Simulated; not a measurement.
# Band gap of CsH (rocksalt (001) film, 3 layers) from density functionals to GW, part 2 of 2

Aim: the gap of CsH (rocksalt (001) film, 3 layers) at several levels of theory on one structure, with the time that each takes.

Density functionals, hybrids and G0W0, plane waves, PAW. Known limits of the many-body steps: finite bands, screening cutoff and k mesh; no spin-orbit coupling in G0W0; screening cutoff under 40 eV in some runs.

So far. Step 3 (LDA+SOC on the 4×4×1 mesh): Over mesh and listed points the gap is 2.131 eV, direct, at k = (0.500, 0.000, 0.000). LDA+SOC against LDA: 2.131 − 2.133 = −0.002 eV, with the same mesh, set of files (read in its fully relativistic form for the spin-orbit run) and cutoff, and both edges at the same k points.

### 5. G0W0@LDA, 4×4×1 mesh, 853 empty bands, screening to 65 eV, PAW set soft_1 files

G0W0 replaces the xc potential by a self-energy built once from the orbitals of the start. Levels are corrected in the window of bands that the input names, at points of the mesh.

This step: G0W0 on LDA, plane waves, PAW; PAW set soft_1.

input.yaml

```yaml
crystal:
  lattice:
    - [4.5085128368, 0.0, 0.0]
    - [0.0, 4.5085128368, 0.0]
    - [0.0, 0.0, 35.3]
  atoms:
    - { symbol: Cs, position: [0.0, 0.0, 0.4145195011] }
    - { symbol: H, position: [0.5, 0.5, 0.4155817221] }
    - { symbol: Cs, position: [0.5, 0.5, 0.5] }
    - { symbol: H, position: [0.0, 0.0, 0.5] }
    - { symbol: Cs, position: [0.0, 0.0, 0.5854804989] }
    - { symbol: H, position: [0.5, 0.5, 0.5844182779] }
  periodic: [true, true, false]
kpoints:
  mp_grid: { grid: [4, 4, 1] }
hamiltonian:
  xc: lda
  pseudopotentials: { kind: paw, paw: { folder: soft_1 }, xc_functional: pbe }
scf:
  occupations: { method: fixed }
  convergence: { dr2_threshold: 1.0e-10 }
gw:
  n_empty_bands: 853
  ecut_chi: 65.0
  qp_bands: [v2, c2]
  qp_kpoints: band_edges
  screening: { model: contour_deformation }
```

The run is started by

```bash
$ dft run input.yaml --threads 2 --pin off --max-ram 92160MiB --backend cuda --events-out ev --progress --plain --runs-dir out --devices 1 --max-vram 13GiB
```

Numbers of over 12 decimals in the logs are rounded to 6 here.

What it wrote:

```text
GPUs: using 1 of 1 available (devices: 1).
[...]
GPU FFT provider: cuFFT
GPU libraries: cuBLAS 13.8.2, cuFFT 12.4.0, cuSOLVER 12.3.4
Crystal: 6 atoms, lattice volume = 717.532 Å³
Basis set: ecut = 420 eV, 14101 PW (Γ)
Bands: 21, of which v1, the nominal top of the filled ones, is band 15 counted from 1 (14 counted from 0)
Symmetry: 16 space group operations
[...]
k-points: 6 of 16
[...]
4    17     -0.3949    -3.5771    -2.9213    -7.6600  0.8175     0.8132     0.7667  root
     5    14     -4.4181   -12.8373     2.2578    -9.2761  0.7103    -5.8435    -5.7214  root * ?
     5    15     -4.0524   -13.0754     2.0960    -9.6509  0.7242    -5.4836    -5.3809  root * ?
     5    16     -0.2495    -3.5994    -3.2214    -8.0529  0.8086     1.0390     0.9826  root *
     5    17     -0.2495    -3.5994    -3.2214    -8.0529  0.8086     1.0390     0.9826  root *
[key lines of the parts left out:]
SCF converged after 9 iterations
Free energy (F): -16562.640007 eV
Fermi energy:    -3.306106 eV
```

It took 29 s on 1 × NVIDIA H100 80GB HBM3 (shared by 6 runs) with 2 threads of AMD EPYC 7R13 (Zen 3), shared host; peak memory 3.5 GiB; 41 s of CPU time.

This step gave:

- bands summed: 868
- plane waves in the screening matrix: 823
- G0W0 gap over the corrected points: 4.486 eV
- k of the valence top: 0, -0.5, 0
- k of the conduction bottom: 0, 0, 0
- starting gap on the mesh: 2.133 eV
- Z at the valence top: 0.7441
- Z at the conduction bottom: 0.8797
- least direct G0W0 gap over the corrected points: 4.601 eV

Over all 6 irreducible mesh points the G0W0 gap is 4.486 eV, from k = (0.000, -0.500, 0.000) to k = Γ. The LDA gap of this run on the mesh is 2.133 eV. Other states bound it: the two that bound the G0W0 gap lie 2.575 eV apart in LDA, so state for state the correction is 4.486 − 2.575 = +1.911 eV, while gap against gap it is 4.486 − 2.133 = +2.353 eV. The program's warnings for this run: eigensolver not converged. The program marks 5 of the 24 corrected levels as in doubt (energies apart), neither edge state among them.

### 6. The ladder

Each gap is the least one over the points named; times are wall times on shared hosts, not benchmarks. A G0W0 time includes the run's own self-consistent start. Runs with listed points see these and the mesh alone, so an edge that moves elsewhere is missed. Rows marked * are further runs, not shown as steps, whose inputs differ from the G0W0 step on the same start in the columns given; solver thresholds can differ too. Symmetry makes (0.500, 0.000, 0.000) and (0.000, -0.500, 0.000) one point.

```
    level   mesh       files, cutoff  bands summed, screening                         points  gap (eV)             valence top      conduction bottom  least direct gap (eV)   time
      LDA  4×4×1  soft_1 PAW, 420 eV                        -                  mesh and path     2.133   (0.500, 0.000, 0.000)  (0.500, 0.000, 0.000)                  2.133  8.8 s
  LDA+SOC  4×4×1  soft_1 PAW, 420 eV                        -         mesh and listed points     2.131   (0.500, 0.000, 0.000)  (0.500, 0.000, 0.000)                  2.131   12 s
    HSE06  4×4×1  soft_1 PAW, 420 eV                        -         mesh and listed points     3.201   (0.500, 0.000, 0.000)                      Γ                  3.388   30 s
G0W0@LDA*  4×4×1  soft_1 PAW, 420 eV               366, 36 eV  all 6 irreducible mesh points     4.321  (0.000, -0.500, 0.000)                      Γ                  4.487   26 s
 G0W0@LDA  4×4×1  soft_1 PAW, 420 eV               868, 65 eV  all 6 irreducible mesh points     4.486  (0.000, -0.500, 0.000)                      Γ                  4.601   29 s
```

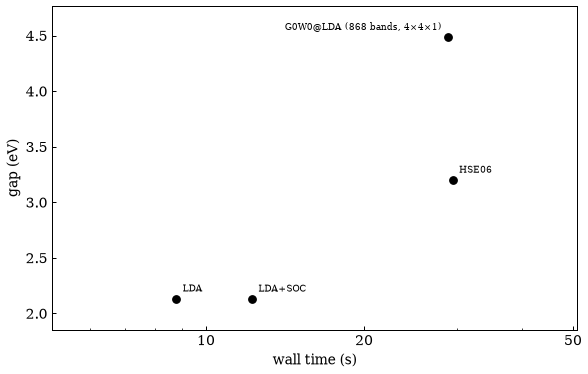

Gap against wall time for the runs shown as steps.

### 7. What came out

```yaml
lda_over_mesh_and_path: 2.133 eV
lda_soc_over_mesh_and_listed_points: 2.131 eV
hse06_over_mesh_and_listed_points: 3.201 eV
g0w0_lda_868_bands_4x4x1_over_all_6_irreducible_mesh_points: 4.486 eV
known_limits: finite bands, screening cutoff and k mesh; no spin-orbit coupling in G0W0; screening cutoff under 40 eV in some runs
```

What this shows: The rows run from 2.131 eV (LDA+SOC) to 4.486 eV (G0W0@LDA (868 bands, 4×4×1)). They differ in bands and screening cutoff of G0W0 and the points over which the gap was sought as well as in level, so only pairs that share these are like for like. LDA+SOC against LDA: 2.131 − 2.133 = −0.002 eV, with the same mesh, set of files (read in its fully relativistic form for the spin-orbit run) and cutoff, and both edges at the same k points. The spin-orbit run sees mesh and listed points alone, so its gap is an upper bound: the coupling can move an edge off these points, and the change over the zone, its sign included where it is small, is not known. G0W0@LDA (868 bands, 4×4×1) moves the gap of its own start on the mesh by 4.486 − 2.133 = +2.353 eV, with other states at the edges (they lie 2.575 eV apart at the start). Both edges that LDA shows over mesh and path lie at k points where levels were corrected. G0W0 has the conduction bottom at another k point than that. Levels at other points were not corrected, so a lower G0W0 gap elsewhere in the zone is not ruled out. What spin-orbit coupling does to the G0W0 levels was not computed, so no sum with the G0W0 gap is formed. For G0W0@LDA: from 366 bands and 36 eV to 868 bands and 65 eV the gap moves by 4.486 − 4.321 = +0.165 eV; bands and screening cutoff rise together, so their parts are not told apart. Two runs can't test a law of convergence, so the limit is not known. For G0W0@LDA (868 bands, 4×4×1): the program's warnings for this run: eigensolver not converged. The program marks 5 of the 24 corrected levels as in doubt (energies apart), neither edge state among them. The G0W0 runs are scalar-relativistic. No pair of G0W0 runs that differ in the mesh alone is shown (4×4×1 is a supercell whose nearest images lie 18 Å apart), so the error from the mesh is not known here. G0W0 is shown with one set of atomic data (soft_1 PAW), so the error from the files is not known here. A screening cutoff under 40 eV is crude: G0W0@LDA with 366 bands at 36 eV.

[Paths, hosts, dates, memory and timing lines, banners, echoed tables and standing remarks are left out of the program output.]

[Logs are printed without paths, hosts, clocks, repeated set-up lines and the standing remarks that a program may print on its own settings, such as how far it seeks lower states.]

[Runs of the session that timed out or met a known fault of the program may be left out.]

[Cells called generated may have been cut or substituted from an entry of the Crystallography Open Database or the Materials Project.]

[Hosts, paths, dates, database ids (printed as entryN), source tags and the programs' standing remarks are cut or masked in the printed files.]
